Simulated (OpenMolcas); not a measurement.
**RI-MP2/ANO-S-VDZP (RICD fitting) run of C4H9N (cyclobutylamine)**

Aim: the energy change on altering one bond length of C4H9N (cyclobutylamine) at RI-MP2/ANO-S-VDZP (RICD fitting), from 2 runs. 

The results are computed with OpenMolcas 26.06.

### 1 The structure to begin with

The species is C4H9N (14 atoms), meant as a singlet with charge 0. As SMILES, `NC1CCC1`. The coordinates come from a GFN2-xTB relaxation. This is one conformer, not always the lowest.

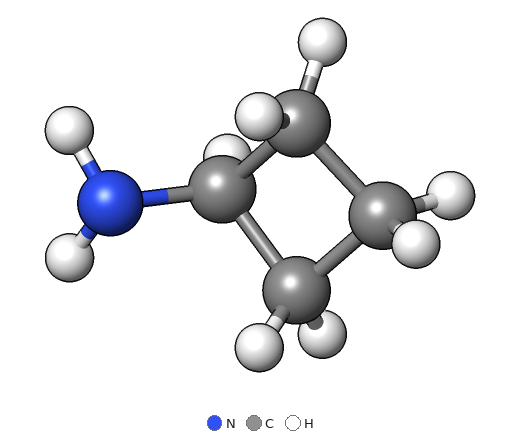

The structure, seen from a chosen angle (nitrogen blue, carbon grey, hydrogen white).

### 2 A single-point energy at RI-MP2/ANO-S-VDZP (RICD fitting)

File job.inp:

```
>>> EXPORT MOLCAS_PRINT=2

&GATEWAY
 Coord
 14
 angstrom
 N       -1.122890       0.447280       1.432930
 C       -0.622520      -0.245810       0.265690
 C        0.848410      -0.688320       0.370170
 C        1.125050      -0.028890      -0.988470
 C       -0.235750       0.677320      -0.904380
 H       -2.040650       0.837900       1.246040
 H       -1.207660      -0.192910       2.215650
 H       -1.272830      -1.072490      -0.066690
 H        1.029010      -1.758990       0.438830
 H        1.347780      -0.180590       1.191770
 H        1.172910      -0.750360      -1.802130
 H        1.997930       0.618030      -1.038100
 H       -0.866270       0.628810      -1.789750
 H       -0.152530       1.709010      -0.571550
 Basis=ANO-S-VDZP
 Group=NoSym
 RICD

&SEWARD

&SCF
 PrOrbitals=0

&MBPT2
 Frozen=5
```

Command:

```
$ export MOLCAS_MEM=1860
$ pymolcas job.inp > job.log
```

Standard output:

```text
--- Start Module: gateway ---
[...]
--- Stop Module: gateway /rc=_RC_ALL_IS_WELL_ ---
[...]
      Basis functions          115
[...]
--- Start Module: scf ---
[...]
       Convergence after  11 Iterations
[...]
::    Total SCF energy                               -211.1670481075
[...]
      Total spin, S                                     0.0000000000
[...]
      Total electronic charge=   40.000000
      Total            charge=   -0.000000
[...]
      Dipole Moment (debye):
      Origin of the operator (angstrom)=   -0.0328    0.0376    0.0676
                   X= -8.5930E-01               Y= -9.4177E-01               Z= -2.6272E-01           Total=  1.3017E+00
      Quadrupole Moment (debye*angstrom):
[...]
--- Stop Module: scf /rc=_RC_ALL_IS_WELL_ ---
[...]
--- Start Module: mbpt2 ---
[...]
WARNING!
Default frozen orbitals as non valence orbitals is overwritten by user input.
Default values:   5
[...]
       Reference weight ( Cref**2 )         =        0.80231
::    Total MBPT2 energy                             -211.8887787943
[...]
--- Stop Module: mbpt2 /rc=_RC_ALL_IS_WELL_ ---
[...]
```

Run time: 7.2 s. Hardware: 1 thread of Arm Neoverse V1, shared host; peak memory 0.082 GiB.

### 3 The distorted shape, same level

File job.input:

```
* C4H9N RI-MP2
&GATEWAY
Coord
14
angstrom
N       -1.035565       0.511999       1.427965
C       -0.535195      -0.181091       0.260725
C        0.935735      -0.623601       0.365205
C        1.212375       0.035829      -0.993435
C       -0.148425       0.742039      -0.909345
H       -1.953325       0.902619       1.241075
H       -1.120335      -0.128191       2.210685
H       -1.185505      -1.007771      -0.071655
H        1.116335      -1.694271       0.433865
H        1.435105      -0.115871       1.186805
H        1.260235      -0.685641      -1.807095
H        1.997930       0.618030      -1.038100
H       -0.778945       0.693529      -1.794715
H       -0.065205       1.773729      -0.576515
Basis
ANO-S-VDZP
Group
NoSym
RICD
&SEWARD
&SCF
PrOrbitals
0
&MBPT2
Frozen
5
```

Command:

```
$ export MOLCAS_MEM=1860
$ pymolcas job.input > job.log
```

Standard output:

```text
--- Start Module: gateway ---
[...]
--- Stop Module: gateway /rc=_RC_ALL_IS_WELL_ ---
[...]
      Basis functions          115
[...]
--- Start Module: scf ---
[...]
       Convergence after  11 Iterations
[...]
::    Total SCF energy                               -211.1572426162
[...]
      Total spin, S                                     0.0000000000
[...]
      Total electronic charge=   40.000000
      Total            charge=   -0.000000
[...]
      Dipole Moment (debye):
      Origin of the operator (angstrom)=    0.0532    0.1014    0.0627
                   X= -7.7111E-01               Y= -9.0625E-01               Z= -2.9966E-01           Total=  1.2271E+00
      Quadrupole Moment (debye*angstrom):
[...]
--- Stop Module: scf /rc=_RC_ALL_IS_WELL_ ---
[...]
--- Start Module: mbpt2 ---
[...]
WARNING!
Default frozen orbitals as non valence orbitals is overwritten by user input.
Default values:   5
[...]
       Reference weight ( Cref**2 )         =        0.80351
::    Total MBPT2 energy                             -211.8774694446
[...]
--- Stop Module: mbpt2 /rc=_RC_ALL_IS_WELL_ ---
[...]
```

Wall time 7.2 s (1 thread of Arm Neoverse V1, shared host); peak memory 0.082 GiB.

### 4 Summary of results

At RI-MP2/ANO-S-VDZP (RICD fitting), 5 core orbitals frozen:

| quantity | value |
| --- | --- |
| first shape: total energy | -211.88878 Eh |
| first shape: dipole moment (mean-field density) | 1.30 D |
| first shape: HOMO energy (Hartree–Fock orbitals) | -10.34 eV |
| first shape: LUMO energy (Hartree–Fock orbitals) | 3.46 eV |
| first shape: HOMO–LUMO gap (Hartree–Fock orbitals) | 13.80 eV |
| first shape: correlation energy (5 core orbitals frozen) | -721.7 mEh |
| distorted shape: total energy | -211.87747 Eh |
| distorted shape: dipole moment (mean-field density) | 1.23 D |
| distorted shape: HOMO energy (Hartree–Fock orbitals) | -10.33 eV |
| distorted shape: LUMO energy (Hartree–Fock orbitals) | 3.47 eV |
| distorted shape: HOMO–LUMO gap (Hartree–Fock orbitals) | 13.80 eV |
| distorted shape: correlation energy (5 core orbitals frozen) | -720.2 mEh |
| energy change with the C4–H12 bond shortened from 1.088 to 0.979 Å | 0.308 eV |

**Reading.** With the C4–H12 bond shortened from 1.088 to 0.979 Å the energy rises by 0.31 eV (29.7 kJ/mol). The first shape isn't relaxed at this level, so the change isn't measured from a minimum. Mulliken charges (first shape) of the mean-field density run from -0.28 on N1 to +0.10 on H7.
